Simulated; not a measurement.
# SbP (model cell, started as zinc blende): following an unstable mode, part 2 of 3

Which phase does SbP (model cell, started as zinc blende) fall into along its unstable mode, and how much energy does it gain?

DFT LDA, scalar-relativistic, plane waves, PAW.

So far, highest frequency on the path or at a solved wavevector (cm⁻¹): step 2 (phonons on a q mesh) 256. Also lowest frequency on the path (cm⁻¹): step 2 -77.8.

The structure was built from a prototype and need not be the compound's stable phase.

## Step 5: Energy along the mode, all amplitudes (two of the runs are shown above)

An imaginary frequency means negative curvature, so the energy should fall and then rise again as anharmonic terms take over.

This step gave:

```yaml
depth_at_the_lowest_point_sampled: 36.50 meV/atom
largest_atomic_shift_at_that_point: 0.45 Å
```

The energy from the parent by largest atomic shift:

| largest atomic shift (Å) | energy from the parent (meV/atom) |
| --- | --- |
| 0.000 | 0 |
| 0.040 | -0.891 |
| 0.080 | -3.34 |
| 0.140 | -8.91 |
| 0.220 | -17.9 |
| 0.320 | -28.4 |
| 0.450 | -36.5 |
| 0.600 | -31.4 |

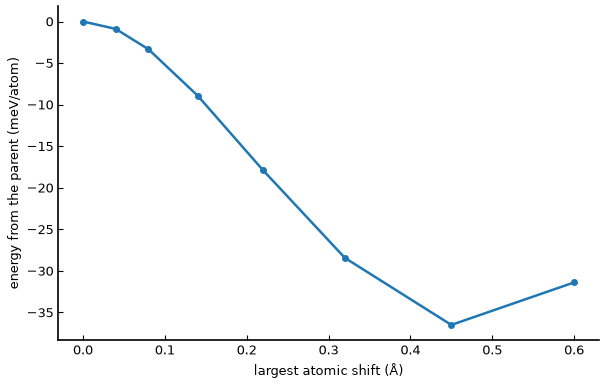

Energy from the parent against largest atomic shift.

Displacement at unit largest shift by atom:

| atom | x (Å) | y (Å) | z (Å) | size |
| --- | --- | --- | --- | --- |
| Sb1 | 0.00 | 0.36 | -0.36 | 0.50 |
| Sb2 | 0.00 | -0.36 | 0.36 | 0.50 |
| Sb3 | 0.79 | 0.00 | 0.00 | 0.79 |
| Sb4 | -0.79 | 0.00 | 0.00 | 0.79 |
| P5 | 0.00 | -0.56 | 0.56 | 0.79 |
| P6 | 0.00 | 0.56 | -0.56 | 0.79 |
| P7 | 1.00 | 0.00 | 0.00 | 1.00 |
| P8 | -1.00 | 0.00 | 0.00 | 1.00 |

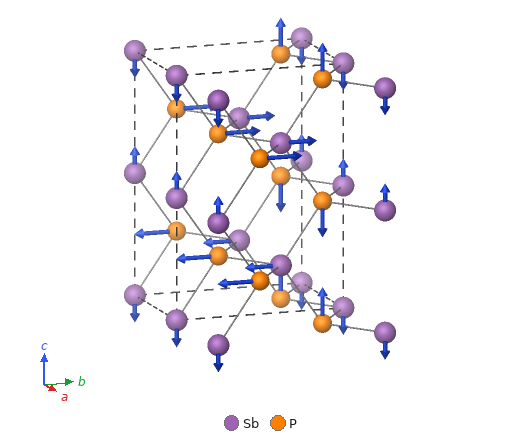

Displacement at unit largest shift as arrows, the longest 1 Å. 2×1×1 cells are drawn. Some periodic images of atoms are drawn too.

The lowest of the steps tried is at 0.45 Å, 36.5 meV/atom below the parent; the bottom of the well need not coincide with a step.

## Step 6: Relaxation from the frozen mode

Starting from the lowest point found, all atoms and the cell are let go, so that strain and other modes of the same symmetry can join in.

The input, input.yaml:

```yaml
crystal:
  lattice:
    - [0.0, 3.0787780828, 3.0787780828]
    - [-6.1575561657, 0.0, 0.0]
    - [0.0, -6.1575561657, 6.1575561657]
  atoms:
    - { symbol: Sb, position: [0.0, 0.0, -0.0260167878] }
    - { symbol: Sb, position: [0.0, 0.0, 0.5260167878] }
    - { symbol: Sb, position: [0.5, 0.4423130433, 0.25] }
    - { symbol: Sb, position: [0.5, 0.5576869567, 0.75] }
    - { symbol: P, position: [0.5, 0.75, 0.0406405026] }
    - { symbol: P, position: [0.5, 0.75, 0.4593594974] }
    - { symbol: P, position: [0.0, 0.1769190588, 0.25] }
    - { symbol: P, position: [0.0, 0.3230809412, 0.75] }
kpoints:
  mp_grid: { grid: [8, 6, 4] }
hamiltonian:
  xc: lda
scf:
  occupations: { method: methfessel_paxton, width: 0.15 }
output:
  forces: true
  stress: true
  eigenvalues: true
relax:
  adjacent_minimum: "off"
  f_tol: 0.002
  max_steps: 120
  cell: { stress_tol: 0.03 }
```

The run is started by

```
$ dft run input.yaml --threads 4 --pin off --max-ram 7168MiB --backend cpu --events-out ev --progress --plain --runs-dir out
```

Numbers of over 12 decimals in the logs are rounded to 6 here.

What it wrote:

```text
[...]
Crystal: 8 atoms, lattice volume = 233.467 Å³
Basis set: ecut = 420 eV, 4547 PW (Γ)
Bands: 48, of which v1, the nominal top of the filled ones, is band 40 counted from 1 (39 counted from 0)
Symmetry: 4 space group operations
[...]
k-points: 60 of 192 (time reversal used)
[...]
SCF iter   1: F=—  HF=-28243.316207 eV  |F-HF|=—  |Δ(HF+E_count)|=         —  Δρ=7.41e-3  dr2=3.26e-1  ethr=1.77e-3  ⟨swp⟩=7.5  Hψ=12327  notcnv=0
[...]
SCF iter   8: F=-28243.249900 eV  HF=-28243.249900 eV  |F-HF|=3.66e-8  |Δ(HF+E_count)|=   1.83e-7  S|Δr|=    0.00e0  Δρ=3.70e-6  dr2=5.33e-8  ethr=1.25e-10  ⟨swp⟩=13.8  Hψ=15604  notcnv=0
SCF 1 converged in 8 iterations: F = -28243.249900 eV  dr2 = 5.33e-8
[...]
relax step   1: F+E_penalty+E_count = -28243.24990015 eV  Δ(F+E_penalty+E_count) = +0.000e0 eV  max|allowed force component| = 6.134e-1 eV/Å  Δτ_max = 0.0000 Å  P = -2.506 GPa  Ω = 233.467 Å³  (8 SCF iters, dr2 threshold 1.00e-7 eV, accepted)
Crystal: 8 atoms, lattice volume = 216.256 Å³
Basis set: ecut = 420 eV, 4239 PW (Γ)
[...]
SCF iter   7: F=-28243.543182 eV  HF=-28243.543183 eV  |F-HF|=2.27e-7  |Δ(HF+E_count)|=   7.21e-8  S|Δr|=    0.00e0  Δρ=7.79e-6  dr2=4.55e-7  ethr=1.00e-9  ⟨swp⟩=8.8  Hψ=12844  notcnv=0
SCF 2 converged in 7 iterations: F = -28243.543182 eV  dr2 = 4.55e-7
[...]
relax step   2: F+E_penalty+E_count = -28243.54318227 eV  Δ(F+E_penalty+E_count) = -2.933e-1 eV  max|allowed force component| = 3.099e-1 eV/Å  Δτ_max = 0.1948 Å  P = +0.356 GPa  Ω = 216.256 Å³  energy of the carried Pulay correction = +3.833e-3 eV  (7 SCF iters, dr2 threshold 8.00e-7 eV, accepted)
Crystal: 8 atoms, lattice volume = 209.161 Å³
Basis set: ecut = 420 eV, 4105 PW (Γ)
[...]
SCF iter   7: F=-28243.798363 eV  HF=-28243.798363 eV  |F-HF|=8.54e-8  |Δ(HF+E_count)|=   7.19e-9  S|Δr|=    0.00e0  Δρ=6.33e-6  dr2=2.04e-7  ethr=1.00e-9  ⟨swp⟩=8.7  Hψ=12423  notcnv=0
SCF 3 converged in 7 iterations: F = -28243.798363 eV  dr2 = 2.04e-7
relax step   3: F+E_penalty+E_count = -28243.79836286 eV  Δ(F+E_penalty+E_count) = -2.552e-1 eV  max|allowed force component| = 2.963e-1 eV/Å  Δτ_max = 0.1985 Å  P = -0.483 GPa  Ω = 209.161 Å³  energy of the carried Pulay correction = +5.500e-3 eV  (7 SCF iters, dr2 threshold 8.00e-7 eV, accepted)
[... from here on, the SCF cycles and remarks between the steps are left out ...]
relax step   4: F+E_penalty+E_count = -28244.00291982 eV  Δ(F+E_penalty+E_count) = -2.046e-1 eV  max|allowed force component| = 3.080e-1 eV/Å  Δτ_max = 0.1233 Å  P = -0.780 GPa  Ω = 202.001 Å³  energy of the carried Pulay correction = +7.237e-3 eV  (7 SCF iters, dr2 threshold 8.00e-7 eV, accepted)
relax step   5: F+E_penalty+E_count = -28244.02239754 eV  Δ(F+E_penalty+E_count) = -1.948e-2 eV  max|allowed force component| = 3.561e-1 eV/Å  Δτ_max = 0.0820 Å  P = -0.020 GPa  Ω = 196.737 Å³  energy of the carried Pulay correction = +8.552e-3 eV  (7 SCF iters, dr2 threshold 8.00e-7 eV, accepted)
relax step   6: F+E_penalty+E_count = -28244.03577044 eV  Δ(F+E_penalty+E_count) = -1.337e-2 eV  max|allowed force component| = 9.932e-1 eV/Å  Δτ_max = 0.2000 Å  P = +0.862 GPa  Ω = 198.396 Å³  energy of the carried Pulay correction = +8.134e-3 eV  (7 SCF iters, dr2 threshold 8.00e-7 eV, accepted)
relax step   7: F+E_penalty+E_count = -28244.09378046 eV  Δ(F+E_penalty+E_count) = -5.801e-2 eV  max|allowed force component| = 9.404e-2 eV/Å  Δτ_max = 0.0766 Å  P = -0.259 GPa  Ω = 200.944 Å³  energy of the carried Pulay correction = +7.499e-3 eV  (6 SCF iters, dr2 threshold 8.00e-7 eV, accepted)
relax step   8: F+E_penalty+E_count = -28244.13056628 eV  Δ(F+E_penalty+E_count) = -3.679e-2 eV  max|allowed force component| = 2.012e-1 eV/Å  Δτ_max = 0.0311 Å  P = -0.109 GPa  Ω = 200.440 Å³  energy of the carried Pulay correction = +7.624e-3 eV  (6 SCF iters, dr2 threshold 8.00e-7 eV, accepted)
relax step   9: F+E_penalty+E_count = -28244.19787598 eV  Δ(F+E_penalty+E_count) = -6.731e-2 eV  max|allowed force component| = 2.008e-1 eV/Å  Δτ_max = 0.0473 Å  P = +0.064 GPa  Ω = 199.743 Å³  energy of the carried Pulay correction = +7.797e-3 eV  (7 SCF iters, dr2 threshold 8.00e-7 eV, accepted)
relax step  10: F+E_penalty+E_count = -28244.31873310 eV  Δ(F+E_penalty+E_count) = -1.209e-1 eV  max|allowed force component| = 2.287e-1 eV/Å  Δτ_max = 0.0768 Å  P = -0.020 GPa  Ω = 200.584 Å³  energy of the carried Pulay correction = +7.588e-3 eV  (7 SCF iters, dr2 threshold 8.00e-7 eV, accepted)
relax step  11: F+E_penalty+E_count = -28244.39867026 eV  Δ(F+E_penalty+E_count) = -7.994e-2 eV  max|allowed force component| = 3.069e-1 eV/Å  Δτ_max = 0.0773 Å  P = +0.140 GPa  Ω = 200.259 Å³  energy of the carried Pulay correction = +7.669e-3 eV  (6 SCF iters, dr2 threshold 8.00e-7 eV, accepted)
relax step  12: F+E_penalty+E_count = -28244.36550077 eV  Δ(F+E_penalty+E_count) = +3.317e-2 eV  max|allowed force component| = 5.759e-1 eV/Å  Δτ_max = 0.1438 Å  P = +0.254 GPa  Ω = 200.996 Å³  energy of the carried Pulay correction = +7.486e-3 eV  (7 SCF iters, dr2 threshold 8.00e-7 eV, rejected (line search))
relax step  13: F+E_penalty+E_count = -28244.43834235 eV  Δ(F+E_penalty+E_count) = -3.967e-2 eV  max|allowed force component| = 9.512e-2 eV/Å  Δτ_max = 0.0617 Å  P = -0.178 GPa  Ω = 201.502 Å³  energy of the carried Pulay correction = +7.361e-3 eV  (11 SCF iters, accepted)
relax step  14: F+E_penalty+E_count = -28244.43773489 eV  Δ(F+E_penalty+E_count) = +6.075e-4 eV  max|allowed force component| = 1.719e-1 eV/Å  Δτ_max = 0.0195 Å  P = +0.161 GPa  Ω = 200.336 Å³  energy of the carried Pulay correction = +7.649e-3 eV  (6 SCF iters, dr2 threshold 5.65e-7 eV, rejected (line search))
relax step  15: F+E_penalty+E_count = -28244.44123129 eV  Δ(F+E_penalty+E_count) = -2.889e-3 eV  max|allowed force component| = 2.210e-2 eV/Å  Δτ_max = 0.0103 Å  P = +0.023 GPa  Ω = 201.231 Å³  energy of the carried Pulay correction = +7.427e-3 eV  (10 SCF iters, accepted)
relax step  16: F+E_penalty+E_count = -28244.44142694 eV  Δ(F+E_penalty+E_count) = -1.957e-4 eV  max|allowed force component| = 7.615e-3 eV/Å  Δτ_max = 0.0041 Å  P = -0.010 GPa  Ω = 201.239 Å³  energy of the carried Pulay correction = +7.426e-3 eV  (5 SCF iters, dr2 threshold 3.05e-8 eV, accepted)
relax step  17: F+E_penalty+E_count = -28244.44144482 eV  Δ(F+E_penalty+E_count) = -1.788e-5 eV  max|allowed force component| = 3.271e-3 eV/Å  Δτ_max = 0.0013 Å  P = +0.001 GPa  Ω = 201.216 Å³  energy of the carried Pulay correction = +7.431e-3 eV  (5 SCF iters, dr2 threshold 3.62e-9 eV, accepted)
relax step  18: F+E_penalty+E_count = -28244.44144381 eV  Δ(F+E_penalty+E_count) = +1.012e-6 eV  max|allowed force component| = 1.208e-3 eV/Å  Δτ_max = 0.0006 Å  P = +0.004 GPa  Ω = 201.223 Å³  energy of the carried Pulay correction = +7.430e-3 eV  (5 SCF iters, dr2 threshold 6.69e-10 eV, accepted)
relax step  19: F+E_penalty+E_count = -28244.46869165 eV  Δ(F+E_penalty+E_count) = -2.725e-2 eV  max|allowed force component| = 1.135e-3 eV/Å  Δτ_max = 0.0000 Å  P = +0.230 GPa  Ω = 201.223 Å³  stress off target by 6.92e-1 GPa  SCF on the basis re-selected at this cell (its energy is not comparable with the rows above)  (7 SCF iters)
relax step  20: F+E_penalty+E_count = -28244.46534259 eV  Δ(F+E_penalty+E_count) = +3.349e-3 eV  max|allowed force component| = 1.905e-1 eV/Å  Δτ_max = 0.0356 Å  P = -0.363 GPa  Ω = 202.967 Å³  energy of the carried Pulay correction = -4.923e-4 eV  (6 SCF iters, dr2 threshold 8.00e-7 eV, rejected (line search))
relax step  21: F+E_penalty+E_count = -28244.47523639 eV  Δ(F+E_penalty+E_count) = -6.545e-3 eV  max|allowed force component| = 1.625e-2 eV/Å  Δτ_max = 0.0212 Å  P = -0.014 GPa  Ω = 202.668 Å³  energy of the carried Pulay correction = -4.027e-4 eV  (10 SCF iters, accepted)
relax step  22: F+E_penalty+E_count = -28244.47580087 eV  Δ(F+E_penalty+E_count) = -5.645e-4 eV  max|allowed force component| = 9.773e-3 eV/Å  Δτ_max = 0.0087 Å  P = +0.007 GPa  Ω = 202.815 Å³  energy of the carried Pulay correction = -4.457e-4 eV  (6 SCF iters, dr2 threshold 2.10e-8 eV, accepted)
relax step  23: F+E_penalty+E_count = -28244.47579592 eV  Δ(F+E_penalty+E_count) = +4.948e-6 eV  max|allowed force component| = 5.406e-3 eV/Å  Δτ_max = 0.0017 Å  P = -0.007 GPa  Ω = 202.968 Å³  energy of the carried Pulay correction = -4.880e-4 eV  (5 SCF iters, dr2 threshold 5.97e-9 eV, accepted)
relax step  24: F+E_penalty+E_count = -28244.47581077 eV  Δ(F+E_penalty+E_count) = -1.484e-5 eV  max|allowed force component| = 4.842e-3 eV/Å  Δτ_max = 0.0021 Å  P = -0.004 GPa  Ω = 202.982 Å³  energy of the carried Pulay correction = -4.915e-4 eV  (6 SCF iters, dr2 threshold 1.83e-9 eV, accepted)
relax step  25: F+E_penalty+E_count = -28244.47581325 eV  Δ(F+E_penalty+E_count) = -2.480e-6 eV  max|allowed force component| = 1.924e-3 eV/Å  Δτ_max = 0.0019 Å  P = +0.003 GPa  Ω = 203.022 Å³  energy of the carried Pulay correction = -5.027e-4 eV  (6 SCF iters, dr2 threshold 1.47e-9 eV, accepted)
[...]
SCF iter   5: F=-28244.476377 eV  HF=-28244.476377 eV  |F-HF|=2.91e-11  |Δ(HF+E_count)|=    0.00e0  S|Δr|=    0.00e0  Δρ=8.73e-8  dr2=1.81e-11  ethr=1.00e-12  ⟨swp⟩=12.0  Hψ=16349  notcnv=0
SCF 26 converged in 5 iterations: F = -28244.476377 eV  dr2 = 1.81e-11
relax step  26: F+E_penalty+E_count = -28244.47637743 eV  Δ(F+E_penalty+E_count) = -5.642e-4 eV  max|allowed force component| = 1.917e-3 eV/Å  Δτ_max = 0.0000 Å  P = +0.005 GPa  Ω = 203.022 Å³  stress off target by 1.27e-2 GPa  SCF on the basis re-selected at this cell (its energy is not comparable with the rows above)  (5 SCF iters)
[...]
SCF converged after 5 iterations
[...]
Free energy (F): -28244.476377 eV
[...]
Internal energy: -28244.474885 eV  (E = F + TS)
E sigma→0 (E₀):  -28244.476004 eV
Entropy (-TS):   -0.001493 eV (-0.187 meV/atom)
Fermi energy:    8.380706 eV
[...]
--- Forces (eV/Å), atoms counted from 1 ---
  atom   1  Sb    -0.00191639    -0.00014177     0.00014177
  atom   2  Sb    -0.00191639     0.00014177    -0.00014177
  atom   3  Sb     0.00057867     0.00000000    -0.00000000
  atom   4  Sb     0.00035552     0.00000000    -0.00000000
  atom   5  P      0.00109852    -0.00098885     0.00098885
  atom   6  P      0.00109852     0.00098885    -0.00098885
  atom   7  P      0.00018856    -0.00000000     0.00000000
  atom   8  P      0.00051827    -0.00000000     0.00000000
  max |Σ_I F_I| component: 5.28e-6 eV/Å
--- Stress (GPa, compression-positive) ---
        0.012669       0.000000      -0.000000
        0.000000       0.000581       0.003899
       -0.000000       0.003899       0.000581
  P = ⅓ Tr σ = 0.0046 GPa (0.046 kbar)
--- Band table (eV; the first three rows and the last of 60) ---
  k-point 0: bands = [... 36 lower, 6.9911, 7.6461, 7.9200, 8.2985, 8.3506, 8.8987, 9.7966, 9.9909, ... 4 higher]
  k-point 1: bands = [... 36 lower, 7.0866, 7.2721, 7.5521, 8.4606, 8.8770, 8.9900, 9.9248, 10.0647, ... 4 higher]
  k-point 2: bands = [... 36 lower, 6.9286, 7.1384, 7.2184, 8.2428, 9.4551, 9.5453, 10.0852, 10.4575, ... 4 higher]
  k-point 59: bands = [... 36 lower, 4.9241, 5.6372, 7.4731, 8.1116, 8.2198, 8.8668, 9.1699, 9.1713, ... 4 higher]
--- Relaxed structure (24 steps of the walk, 21 accepted, 2 SCFs on fresh bases) ---
  F+E_penalty+E_count = -28244.47637743 eV   max|allowed force component| = 1.917e-3 eV/Å   (the final SCF, on the basis selected at the relaxed cell)
  cell:  # Å, volume = 203.0220 Å³
    - [0, 2.593447, 2.593447]
    - [-7.385989, 0, 0]
    - [0, -5.299406, 5.299406]
  atoms:
    - { symbol: Sb, position: [0.0, -0.021863, -0.031792] }
    - { symbol: Sb, position: [0.0, -0.021863, 0.531792] }
    - { symbol: Sb, position: [0.500000, 0.408276, 0.25] }
    - { symbol: Sb, position: [0.500000, 0.587170, 0.75] }
    - { symbol: P, position: [0.500000, 0.758626, 0.087088] }
    - { symbol: P, position: [0.5, 0.758626, 0.412912] }
    - { symbol: P, position: [0.0, 0.172119, 0.25] }
    - { symbol: P, position: [0.0, 0.358909, 0.75] }
```

The job ended after 5.9 min (4 threads of Arm Neoverse V2, shared host; peak memory 0.83 GiB).

Step by step (22 of 26):

| step | energy less that of the first step (eV) | largest force component (eV/Å) | pressure (GPa) | volume (Å³) |
| --- | --- | --- | --- | --- |
| 1 | 0.0000 | 0.6134 | -2.51 | 233.47 |
| 2 | -0.2933 | 0.3099 | 0.36 | 216.26 |
| 3 | -0.5485 | 0.2963 | -0.48 | 209.16 |
| 5 | -0.7725 | 0.3561 | -0.02 | 196.74 |
| 6 | -0.7859 | 0.9932 | 0.86 | 198.40 |
| 7 | -0.8439 | 0.0940 | -0.26 | 200.94 |
| 8 | -0.8807 | 0.2012 | -0.11 | 200.44 |
| 9 | -0.9480 | 0.2008 | 0.06 | 199.74 |
| 11 | -1.1488 | 0.3069 | 0.14 | 200.26 |
| 12 | -1.1156 | 0.5759 | 0.25 | 201.00 |
| 13 | -1.1884 | 0.0951 | -0.18 | 201.50 |
| 14 | -1.1878 | 0.1719 | 0.16 | 200.34 |
| 15 | -1.1913 | 0.0221 | 0.02 | 201.23 |
| 16 | -1.1915 | 0.0076 | -0.01 | 201.24 |
| 18 | -1.1915 | 0.0012 | 0.00 | 201.22 |
| 19* | -1.2188 | 0.0011 | 0.23 | 201.22 |
| 20 | -1.2154 | 0.1905 | -0.36 | 202.97 |
| 21 | -1.2253 | 0.0162 | -0.01 | 202.67 |
| 22 | -1.2259 | 0.0098 | 0.01 | 202.81 |
| 24 | -1.2259 | 0.0048 | 0.00 | 202.98 |
| 25 | -1.2259 | 0.0019 | 0.00 | 203.02 |
| 26* | -1.2265 | 0.0019 | 0.00 | 203.02 |

Relaxation steps marked * repeat the geometry before them on a plane-wave basis chosen anew for their cell, so energy and pressure can jump there. Other such steps can lie between the rows shown. Relaxation steps 12, 14, 20 were tried and not accepted.

The run keeps the 4 symmetry operations that it works with, so distortions that break them were not tested.

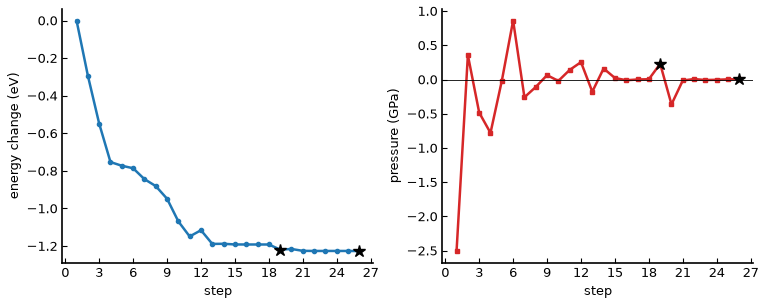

Energy and pressure along the relaxation. Stars mark steps on a basis chosen anew.

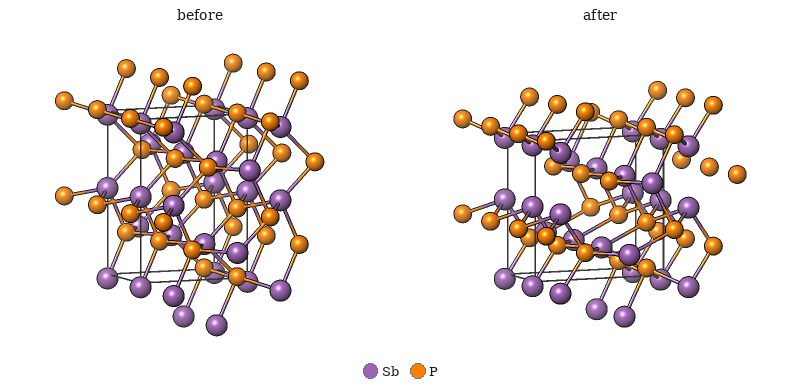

The structure before and after the relaxation, drawn at the same scale. Bonds to atoms that aren't drawn are left out.

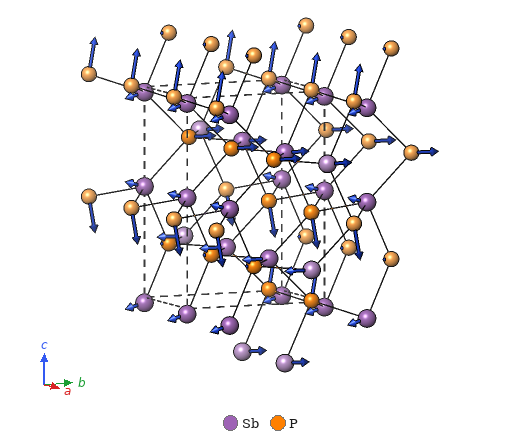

Displacements in the relaxation, exaggerated, measured against the changing cell; the longest in the cell stands for 0.35 Å. 2×1×1 cells are drawn. Some periodic images of atoms are drawn too.

| cell as run | before | after | change |
| --- | --- | --- | --- |
| a (Å) | 4.354 | 3.668 | -15.8 % |
| b (Å) | 6.158 | 7.386 | +20.0 % |
| c (Å) | 8.708 | 7.494 | -13.9 % |
| volume (Å³/atom) | 29.18 | 25.38 | -13.0 % |

The atoms that moved most (Å, as changes of fractional coordinates times the final cell):

| atom | dx | dy | dz | length |
| --- | --- | --- | --- | --- |
| P6 | -0.064 | 0.246 | -0.246 | 0.354 |
| P5 | -0.064 | -0.246 | 0.246 | 0.354 |
| P8 | -0.265 | 0.000 | 0.000 | 0.265 |
| Sb3 | 0.251 | 0.000 | 0.000 | 0.251 |
| Sb4 | -0.218 | 0.000 | 0.000 | 0.218 |
| Sb2 | 0.161 | -0.031 | 0.031 | 0.167 |
| Sb1 | 0.161 | 0.031 | -0.031 | 0.167 |
| P7 | 0.035 | 0.000 | 0.000 | 0.035 |

This step gave:

| Item | Value |
| --- | --- |
| pressure | 0.004610 GPa |
| volume per atom | 25.38 Å³ |

The distorted start has space group Pmm2; the relaxation ends in Pmm2.

(Continued in part 3 of 3.)

[Logs are printed without paths, hosts, clocks, repeated set-up lines and the standing remarks that a program may print on its own settings, such as how far it seeks lower states.]

[Hosts, paths, dates, database ids (printed as entryN), source tags and the programs' standing remarks are cut or masked in the printed files.]
